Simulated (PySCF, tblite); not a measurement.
# Si3H8O: deprotonation

Wanted: deprotonation for Si3H8O (`[SiH3]O[SiH2][SiH3]`).

Programs: tblite 0.8.0 and PySCF 2.14.0, with routines of our own; each step states its level. All values are computed. Atoms count from 0.

### 1 The system as given

12 atoms, charge 0, multiplicity 1; geometry from: start built from the parent or by distance geometry.

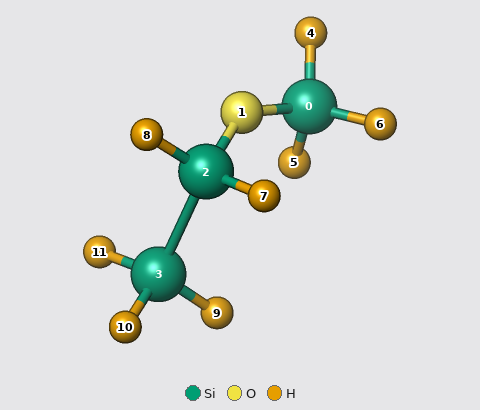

The starting geometry (silicon teal, oxygen yellow, hydrogen amber).

### 2 Optimising the geometry with GFN2-xTB

The job: settings as JSON, then the geometry in Å.

```
{"job": {"kind": "relax", "xc": "GFN2-xTB", "basis": "xTB"}, "charge": 0, "multiplicity": 1}
Si     2.147400    -0.248600     0.636500
O      1.041600    -0.578700    -0.588300
Si    -0.314500     0.030100    -1.227900
Si    -2.067400     0.151000     0.285600
H      3.188100    -1.281500     0.683500
H      1.401100    -0.231300     1.929500
H      2.733000     1.097100     0.393000
H     -0.025800     1.407600    -1.746700
H     -0.717500    -0.818700    -2.386300
H     -1.693700     1.004200     1.458100
H     -3.301600     0.693000    -0.325000
H     -2.388100    -1.225600     0.836000
```

Command:

```bash
$ OMP_NUM_THREADS=1 python redox_run.py task.json out
```

This one command runs all jobs of the session in turn.

The program printed:

```text
step      E/eV     max force
  0    -365.32563    1.610
  1    -365.39493    0.520
  2    -365.43145    0.633
  3    -365.45384    0.661
  4    -365.47435    0.335
  5    -365.48753    0.286
  6    -365.49796    0.296
  7    -365.51224    0.394
  8    -365.52769    0.471
  9    -365.53786    0.312
 10    -365.54245    0.139
 11    -365.54450    0.114
 12    -365.54578    0.148
 13    -365.54720    0.135
 14    -365.54859    0.097
 15    -365.55004    0.124
 16    -365.55134    0.103
 17    -365.55225    0.076
 18    -365.55282    0.072
 19    -365.55334    0.083
 20    -365.55406    0.097
 21    -365.55513    0.131
 22    -365.55645    0.123
 23    -365.55768    0.091
 24    -365.55856    0.087
 25    -365.55914    0.062
 26    -365.55970    0.072
 27    -365.56049    0.099
 28    -365.56150    0.117
 29    -365.56233    0.084
 30    -365.56274    0.041
 31    -365.56295    0.037
 32    -365.56320    0.051
 33    -365.56364    0.083
 34    -365.56431    0.097
 35    -365.56498    0.072
 36    -365.56539    0.037
 37    -365.56557    0.036
 38    -365.56571    0.033
 39    -365.56592    0.041
 40    -365.56626    0.044
 41    -365.56672    0.040
 42    -365.56718    0.047
 43    -365.56756    0.045
 44    -365.56786    0.031
 45    -365.56800    0.019
 46    -365.56806    0.017
 47    -365.56814    0.022
 48    -365.56823    0.021
 49    -365.56832    0.025
 50    -365.56836    0.011
 51    -365.56838    0.010
 52    -365.56839    0.010
```

Relaxation path: (not every step is listed)

```csv
step,energy from step 0 (eV),largest force (eV/Å)
0,0.0000,1.6104
1,-0.0693,0.5205
2,-0.1058,0.6332
3,-0.1282,0.6611
4,-0.1487,0.3350
5,-0.1619,0.2862
6,-0.1723,0.2961
7,-0.1866,0.3943
8,-0.2021,0.4709
11,-0.2189,0.1137
14,-0.2230,0.0972
17,-0.2266,0.0760
20,-0.2284,0.0975
23,-0.2321,0.0906
26,-0.2341,0.0718
29,-0.2367,0.0839
32,-0.2376,0.0506
35,-0.2394,0.0722
38,-0.2401,0.0332
41,-0.2411,0.0403
44,-0.2422,0.0312
47,-0.2425,0.0217
48,-0.2426,0.0206
49,-0.2427,0.0247
50,-0.2427,0.0110
51,-0.2428,0.0102
52,-0.2428,0.0104
```

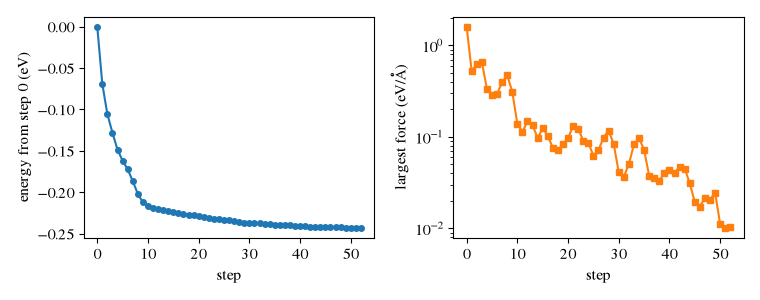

Energy and force, step by step.

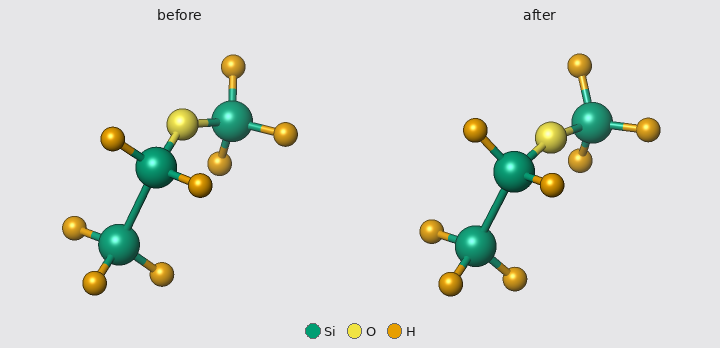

The geometry before (left) and after (right).

Close pairs (by a distance rule), those that changed most:

```csv
bond,before (Å),after (Å),change (Å)
Si0–O1,1.683,1.614,-0.068
Si3–H11,1.517,1.469,-0.048
Si2–H7,1.500,1.469,-0.031
Si0–H5,1.493,1.464,-0.030
Si3–H9,1.497,1.469,-0.028
Si0–H6,1.488,1.462,-0.026
Si2–H8,1.492,1.468,-0.024
Si2–Si3,2.319,2.302,-0.017
```

The final coordinates are the input of the step that follows.

### 3 Infrared spectrum with GFN2-xTB

The job: settings as JSON, then the geometry in Å.

```
{"job": {"kind": "ir", "xc": "GFN2-xTB", "basis": "xTB"}, "charge": 0, "multiplicity": 1}
Si     2.180948    -0.211354     0.670258
O      1.016641    -0.209542    -0.448197
Si    -0.373757     0.096430    -1.236754
Si    -2.095964     0.137271     0.289809
H      2.979198    -1.399353     0.382911
H      1.532190    -0.278209     1.980418
H      2.938965     1.029011     0.517665
H     -0.135602     1.359139    -1.949336
H     -0.430395    -0.978988    -2.234131
H     -1.839386     0.982299     1.464025
H     -3.327210     0.656763    -0.317328
H     -2.443231    -1.184839     0.828606
```

The program printed:

```text
mode    cm-1     km/mol
  1      -7.5      0.14
  2      22.7      0.09
  3      42.5      1.38
  4      48.5      1.82
  5     165.9      8.37
  6     368.6     54.88
  7     435.9     42.54
  8     474.8      1.55
  9     480.8      1.37
 10     561.7      9.07
 11     596.9     29.11
 12     609.4     34.03
 13     625.5     65.32
 14     718.2    981.46
 15     770.1    192.59
 16     784.5    231.32
 17     785.8    458.70
 18     809.6    127.23
 19     820.5    149.98
 20     823.7    276.42
 21     834.5     82.11
 22    1102.7    614.75
 23    2171.5    183.68
 24    2199.9     34.72
 25    2207.8    520.76
 26    2214.8    352.83
 27    2222.0    285.63
 28    2245.3    429.41
 29    2266.1    393.70
 30    2285.8    176.21
ZPE 177.665  H(298)-E 204.763  G(298)-E 87.234 kJ/mol  S 394.19 J/(mol K)
```

The strongest bands and the atoms that carry them (share of the mass-weighted mode):

```csv
cm⁻¹,km/mol,atoms
718,981.5,"H8 28 %, H7 25 %, Si2 13 %"
786,458.7,"H8 29 %, H7 27 %, H11 10 %"
1103,614.8,"O1 79 %, Si0 10 %"
2208,520.8,"H11 72 %, H9 12 %, H8 11 %"
2215,352.8,"H9 40 %, H8 24 %, H11 17 %, H7 11 %"
2222,285.6,H10 92 %
2245,429.4,"H5 82 %, H6 11 %"
2266,393.7,"H6 74 %, H4 14 %"
```

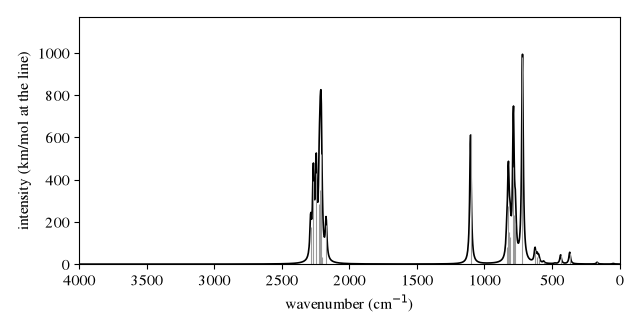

The infrared spectrum from these modes, unscaled. Lines are broadened to a width of 14 cm⁻¹ (Lorentzian).

### 4 Geometry optimisation at PBE0-D3(BJ)/def2-SVP

The job, as its differences from that of step 3:

```diff
@@ -1,2 +1,2 @@
-{"job": {"kind": "ir", "xc": "GFN2-xTB", "basis": "xTB"}, "charge": 0, "multiplicity": 1}
+{"job": {"xc": "PBE0", "basis": "def2-SVP", "d3": "d3bj", "grid": 1, "kind": "geom"}, "charge": 0, "multiplicity": 1}
 Si     2.180948    -0.211354     0.670258
```

The program printed:

```text
step   0  E = -947.77359453  max force = 0.013528
step   1  E = -947.78290902  max force = 0.004378
step   2  E = -947.78311713  max force = 0.000608
step   3  E = -947.78335016  max force = 0.003406
step   4  E = -947.78357279  max force = 0.004825
step   5  E = -947.78367399  max force = 0.002008
step   6  E = -947.78372834  max force = 0.000501
step   7  E = -947.78373709  max force = 0.000667
step   8  E = -947.78374619  max force = 0.000211
optimisation converged
```

It took 30 s on 1 thread of Arm Neoverse V2, shared host.

Step by step:

```csv
step,energy from step 0 (eV),largest force component (eV/Å)
0,0.0000,0.6956
1,-0.2535,0.2251
2,-0.2591,0.0313
3,-0.2655,0.1751
4,-0.2715,0.2481
5,-0.2743,0.1033
6,-0.2758,0.0258
7,-0.2760,0.0343
8,-0.2762,0.0109
```

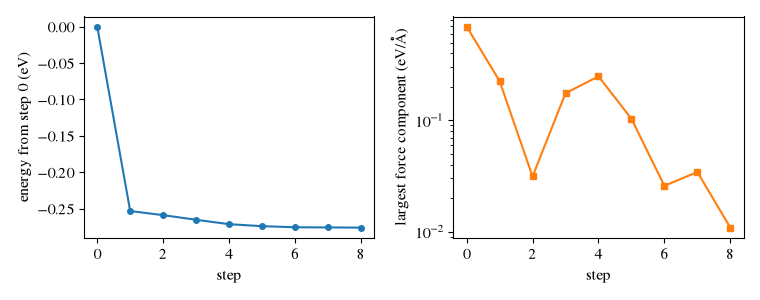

Energy and force, step by step.

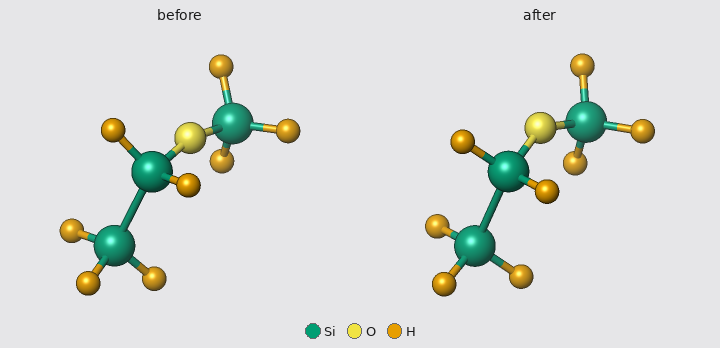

Before and after, at one scale.

Close pairs (by a distance rule), those that changed most:

```csv
bond,before (Å),after (Å),change (Å)
Si2–Si3,2.302,2.349,+0.047
Si0–O1,1.614,1.657,+0.043
O1–Si2,1.627,1.663,+0.036
Si0–H6,1.462,1.494,+0.032
Si0–H5,1.464,1.496,+0.032
Si0–H4,1.460,1.489,+0.029
Si3–H10,1.468,1.497,+0.029
Si2–H7,1.469,1.497,+0.028
```

The final coordinates are the input of the step that follows.

```csv
at the end point,value
point group (found at 0.08 Å tolerance),C1
"rotational constants (GHz, main isotopes)","5.669, 1.579, 1.301"
dipole moment (D),0.33
```

### 5 Single point (Si₃H₈O): M06-2X/ma-def2-TZVP

Geometry: PBE0-D3(BJ)/def2-SVP.

The job: settings as JSON, then the geometry in Å.

```
{"job": {"kind": "sp", "xc": "M06-2X", "basis": "ma-def2-TZVP", "grid": 3}, "charge": 0, "multiplicity": 1}
Si     2.136613    -0.272962     0.585112
O      1.054144    -0.442616    -0.658160
Si    -0.386969     0.098865    -1.288346
Si    -2.026782     0.153721     0.392425
H      3.093408    -1.413131     0.538257
H      1.415953    -0.276878     1.895781
H      2.883581     1.013731     0.450289
H     -0.210214     1.467431    -1.869814
H     -0.792118    -0.828872    -2.385014
H     -1.634414     1.115732     1.469238
H     -3.337323     0.588232    -0.184972
H     -2.190698    -1.201619     1.003206
```

The program printed:

```text
coarse grid: 44192 points
cycle   1  E = -948.4541579087  dE = -8.551e-02  |g| = 6.574e-01  |ddm| = 2.387e+00
cycle   2  E = -948.3916578584  dE =  6.250e-02  |g| = 9.090e-01  |ddm| = 7.119e-01
cycle   3  E = -948.5360517322  dE = -1.444e-01  |g| = 5.403e-02  |ddm| = 4.275e-01
cycle   4  E = -948.5367156382  dE = -6.639e-04  |g| = 1.718e-02  |ddm| = 6.566e-02
cycle   5  E = -948.5367769331  dE = -6.129e-05  |g| = 1.739e-03  |ddm| = 1.508e-02
cycle   6  E = -948.5367782546  dE = -1.322e-06  |g| = 7.006e-04  |ddm| = 2.838e-03
final grid: 150088 points
cycle   7  E = -948.5360316988  dE = -2.206e-05  |g| = 2.571e-03  |ddm| = 2.052e-02
cycle   8  E = -948.5360326997  dE = -1.001e-06  |g| = 1.513e-03  |ddm| = 3.231e-03
cycle   9  E = -948.5360330541  dE = -3.544e-07  |g| = 5.571e-04  |ddm| = 1.135e-03
cycle  10  E = -948.5360331102  dE = -5.607e-08  |g| = 1.700e-04  |ddm| = 3.260e-04
cycle  11  E = -948.5360331184  dE = -8.127e-09  |g| = 2.721e-05  |ddm| = 1.777e-04
converged SCF energy = -948.5360331184
```

Run time: 21 s. Hardware: 1 thread of Arm Neoverse V2, shared host; peak memory 0.69 GiB.

The fields below are evaluated on a grid from the run's orbitals.

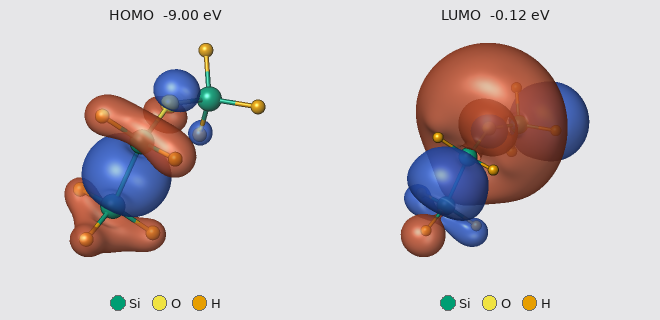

M06-2X/ma-def2-TZVP orbitals near the gap, drawn at the value that encloses 70 % of each; the two colours are the two signs.

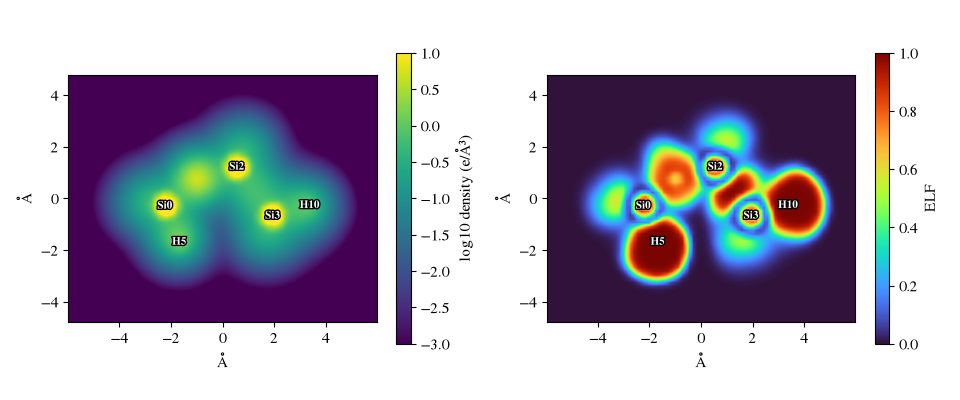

Density (left) and ELF (right) in a plane through or near 5 of the atoms.

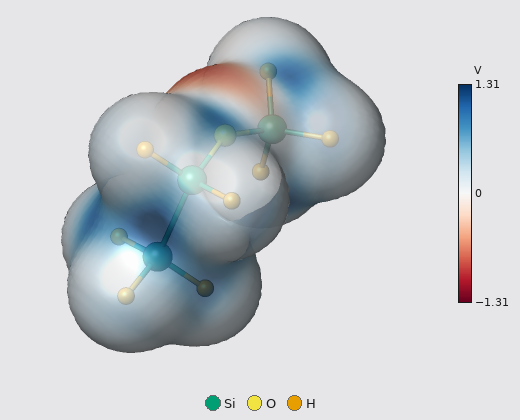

Electrostatic potential on the surface of density 0.002 e/bohr³; red is low, blue high. It runs from -0.63 V near O1 to 1.31 V near H6.

### 6 Relaxing the molecule with GFN2-xTB

This step treats Si3H7O−, `[SiH2-][SiH2]O[SiH3]`.

The job: settings as JSON, then the geometry in Å.

```
{"job": {"kind": "relax", "xc": "GFN2-xTB", "basis": "xTB"}, "charge": -1, "multiplicity": 1}
Si     2.152900    -0.279100     0.579800
O      1.043400    -0.434000    -0.681200
Si    -0.369500     0.091300    -1.285200
Si    -2.029300     0.168300     0.371800
H      3.090200    -1.417000     0.549600
H      1.405000    -0.278600     1.887000
H      2.884000     1.019600     0.439300
H     -0.198800     1.476400    -1.864800
H     -0.783100    -0.835700    -2.386200
H     -3.346700     0.585600    -0.179700
H     -2.197600    -1.205600     0.996300
```

The program printed:

```text
step      E/eV     max force
  0    -354.92387    3.587
  1    -355.28652    1.906
  2    -355.42468    1.347
  3    -355.51058    1.282
  4    -355.62738    1.246
  5    -355.72958    0.844
  6    -355.76138    0.449
  7    -355.77521    0.255
  8    -355.78232    0.260
  9    -355.79231    0.348
 10    -355.80504    0.391
 11    -355.81917    0.426
 12    -355.82978    0.290
 13    -355.83473    0.150
 14    -355.83638    0.110
 15    -355.83785    0.130
 16    -355.83973    0.170
 17    -355.84150    0.155
 18    -355.84283    0.110
 19    -355.84371    0.085
 20    -355.84438    0.066
 21    -355.84488    0.069
 22    -355.84534    0.073
 23    -355.84585    0.079
 24    -355.84635    0.075
 25    -355.84674    0.064
 26    -355.84701    0.050
 27    -355.84720    0.042
 28    -355.84737    0.034
 29    -355.84753    0.038
 30    -355.84769    0.042
 31    -355.84792    0.057
 32    -355.84830    0.085
 33    -355.84877    0.085
 34    -355.84914    0.047
 35    -355.84934    0.038
 36    -355.84948    0.037
 37    -355.84965    0.050
 38    -355.84994    0.065
 39    -355.85032    0.057
 40    -355.85071    0.062
 41    -355.85096    0.044
 42    -355.85108    0.025
 43    -355.85114    0.020
 44    -355.85120    0.025
 45    -355.85127    0.036
 46    -355.85137    0.036
 47    -355.85148    0.032
 48    -355.85156    0.025
 49    -355.85161    0.023
 50    -355.85166    0.027
 51    -355.85175    0.033
 52    -355.85186    0.038
 53    -355.85197    0.029
 54    -355.85203    0.016
 55    -355.85206    0.014
 56    -355.85209    0.016
 57    -355.85214    0.027
 58    -355.85222    0.038
 59    -355.85230    0.038
 60    -355.85236    0.026
 61    -355.85240    0.019
 62    -355.85244    0.019
 63    -355.85248    0.025
 64    -355.85253    0.027
 65    -355.85260    0.025
 66    -355.85268    0.026
 67    -355.85275    0.024
 68    -355.85282    0.028
 69    -355.85291    0.027
 70    -355.85303    0.036
 71    -355.85321    0.038
 72    -355.85344    0.044
 73    -355.85373    0.059
 74    -355.85402    0.055
 75    -355.85420    0.036
 76    -355.85426    0.040
 77    -355.85430    0.014
 78    -355.85430    0.007
```

Step by step: (not every step is listed)

```csv
step,energy from step 0 (eV),largest force (eV/Å)
0,0.0000,3.5871
1,-0.3626,1.9065
2,-0.5008,1.3471
3,-0.5867,1.2823
4,-0.7035,1.2459
5,-0.8057,0.8444
6,-0.8375,0.4487
7,-0.8513,0.2550
8,-0.8585,0.2600
14,-0.9125,0.1100
20,-0.9205,0.0662
26,-0.9231,0.0502
32,-0.9244,0.0853
38,-0.9261,0.0650
44,-0.9273,0.0250
50,-0.9278,0.0273
56,-0.9282,0.0157
62,-0.9286,0.0191
68,-0.9289,0.0275
73,-0.9299,0.0591
74,-0.9301,0.0554
75,-0.9303,0.0364
76,-0.9304,0.0400
77,-0.9304,0.0136
78,-0.9304,0.0073
```

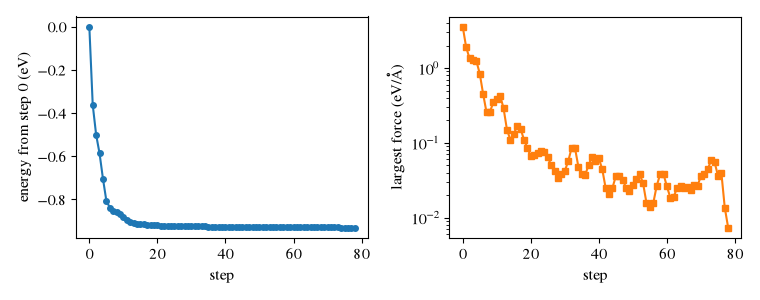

Energy and largest force along the relaxation.

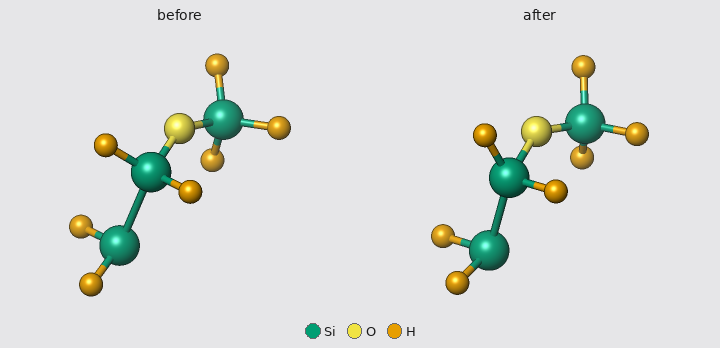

Before and after, at one scale.

Close pairs (by a distance rule), those that changed most:

```csv
bond,before (Å),after (Å),change (Å)
Si2–Si3,2.347,2.222,-0.124
Si0–O1,1.687,1.569,-0.117
O1–Si2,1.624,1.704,+0.080
Si0–H5,1.506,1.468,-0.038
Si3–H9,1.488,1.513,+0.025
Si0–H6,1.497,1.474,-0.023
Si2–H7,1.511,1.499,-0.012
Si3–H10,1.519,1.507,-0.011
```

The final coordinates are the input of the step that follows.

(Continued in part 2 of 4.)
